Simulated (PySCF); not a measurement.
# C$_{4}$H$_{5}$F: what the fields show

Input

```
{"job": {"kind": "nmr", "xc": "PBE0", "basis": "pcSseg-1"}, "charge": 0, "multiplicity": 1}
C      1.589486    -0.488198     0.301656
C      0.367222    -0.117286     0.021881
C     -0.549631     0.851932    -0.593009
C     -1.071979    -0.347958     0.163463
F     -1.666963    -0.135645     1.378180
H      1.792752    -1.365191     0.894060
H      2.441285     0.071406    -0.049409
H     -0.645356     1.819354    -0.120211
H     -0.672480     0.873876    -1.666261
H     -1.575453    -1.157636    -0.352878
```

Run with:

```sh
OMP_NUM_THREADS=1 python probes_run.py task.json out
```

Geometry: GFN2-xTB.

Computed with PBE0/pcSseg-1, SCF density, gas phase, non-relativistic in PySCF.

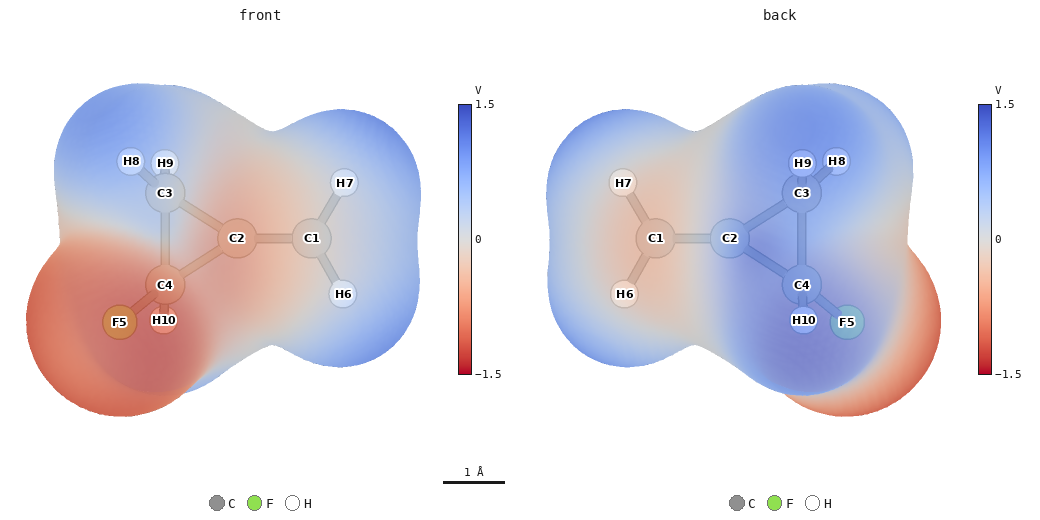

Figure 1. The molecular electrostatic potential painted on the density surface at 0.002 e/bohr³, seen from the front and from behind; red is negative and blue positive.

Q: Describe the electrostatic potential map.

A: The most negative region (about −1.1 V) lies over F5, the most positive (about +1.0 V) over C4, H9 and H10.

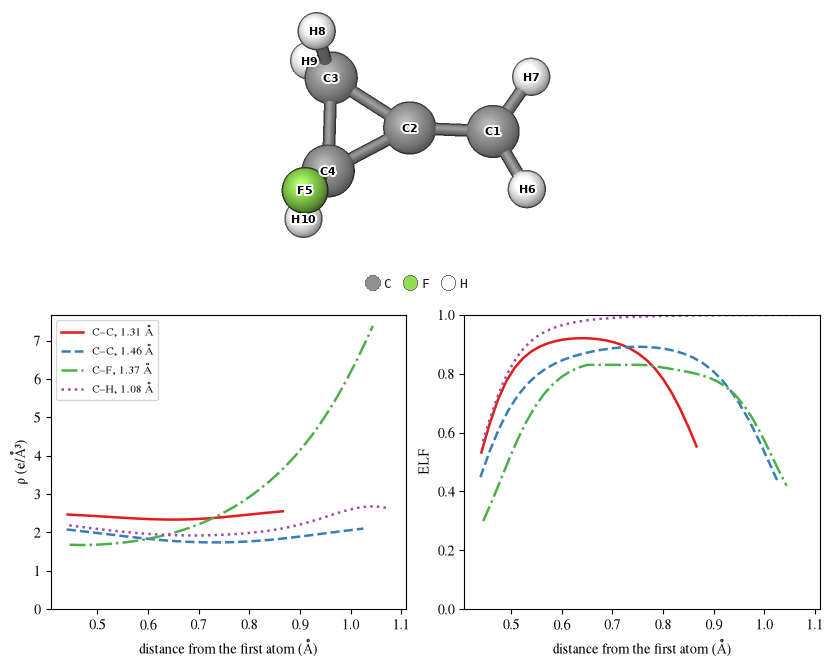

Figure 2. Total electron density and electron localisation function along straight lines between neighbouring atoms. The curves leave out the atomic cores. The structure is drawn too.

Q: What kind of bonding do the profiles show?

A: C–C (1.31 Å): ρ at the midpoint is about 2.3 e/Å³; the ELF peaks at about 0.90 between the atoms (a short, multiple covalent bond).
C–C (1.46 Å): the density is about 1.7 e/Å³ at the midpoint; the ELF peaks at about 0.90 between the atoms: a shared electron pair.
C–F (1.37 Å): ρ at the midpoint is about 2.1 e/Å³, with its minimum of 1.7 e/Å³ about 0.5 Å from C; the ELF peaks at about 0.85 between the atoms, as expected for a shared but strongly polarised pair.
C–H (1.08 Å): the density is about 2 e/Å³ at the midpoint; the ELF climbs to about 1 towards the hydrogen, as it does in any bond to H; an ordinary covalent bond to hydrogen.

Run time: the PBE0/pcSseg-1 NMR shielding run behind this (10 atoms in its input) took 16 s (wall time) on one thread of Arm Neoverse N1, with a peak memory of 0.5 GiB. The host was shared, so the time is rough.
